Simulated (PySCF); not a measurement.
## Electronic structure of C7H8SSi in real space

```
atom    x (Å)    y (Å)    z (Å)
   C   2.7101   1.6724   1.7286
   C   2.4268   1.0040   0.7703
  Si   1.9646  -0.0314  -0.6934
   C   0.3257  -0.8858  -0.2728
   C   0.3752  -2.2260   0.1556
   C   0.4581  -3.3695   0.5180
   C  -0.8694  -0.2820  -0.3510
   S  -1.1117   1.3734  -0.8512
   C  -2.9286   1.4496  -0.7789
   H   2.9632   2.2593   2.5649
   H   1.7842   0.8360  -1.8617
   H   2.9882  -1.0598  -0.9062
   H   0.5200  -4.3674   0.8348
   H  -1.7873  -0.7963  -0.0993
   H  -3.2621   1.2675   0.2389
   H  -3.3516   0.7174  -1.4610
   H  -3.2123   2.4506  -1.0871
```

Geometry: GFN2-xTB.

All numbers below come from PBE0/pcSseg-1, SCF density, gas phase, non-relativistic in PySCF 2.14.0.

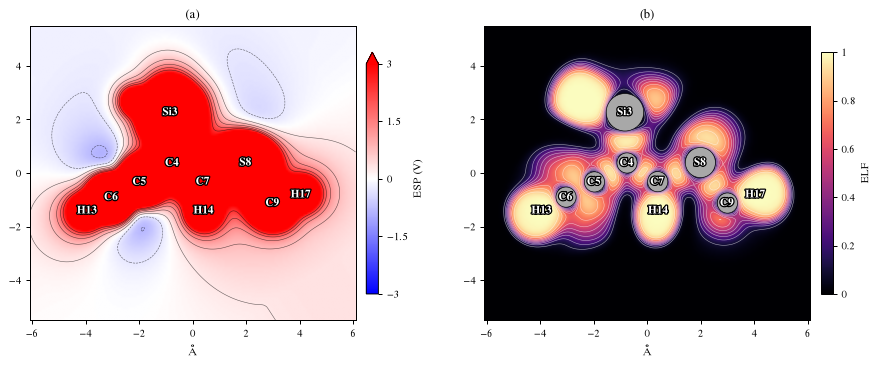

Figure 1. (a) electrostatic potential; (b) electron localisation function on the plane of atoms C4, C7 and H14. Grey discs cover the atomic cores in the ELF map.

> Describe what can be read from this map.

- Atoms in the plane: Si, C, S and H.
- C–C (1.20 Å): the ELF peaks at about 0.85 between the atoms: a short, multiple covalent bond.
- C–S (1.75 Å): the ELF peaks at about 0.95 between the atoms (a covalent bond).
- C–H (1.05 Å): the ELF climbs to about 1 towards the hydrogen, as it does in any bond to H (a covalent bond by its length).
- C–C (1.34 Å): the ELF peaks at about 0.95 between the atoms: a short, multiple covalent bond.
- C–S (1.82 Å): the ELF peaks at about 0.90 between the atoms: a covalent bond.
- The ELF also peaks beside S8, away from the bonds: lone-pair regions.
- In this plane, outside the dense part of the molecule, the potential is most negative (−0.9 V) near C6.

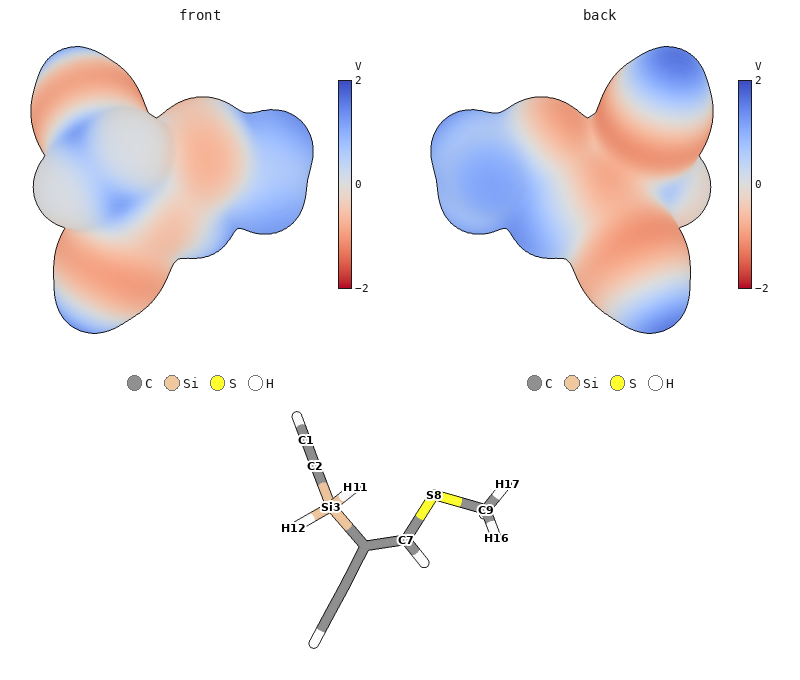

Figure 2. The molecular electrostatic potential painted on the density surface at 0.002 e/bohr³, seen from the front and from behind; the colour scale runs from red (negative) to blue (positive). The bare structure is drawn below in the same view.

> Where is the surface potential most negative and most positive?

The most negative region (about −1.0 V, or −23 kcal/mol for a unit charge) lies over C1, C2, C5 and C6, the most positive (about +1.5 V, or +35 kcal/mol for a unit charge) over H10.

Cost: the PBE0/pcSseg-1 NMR shielding run behind this (17 atoms in its input) needed 49 s on one thread of Arm Neoverse V2, with a peak memory of 0.93 GiB. The host was shared, so the time is rough.
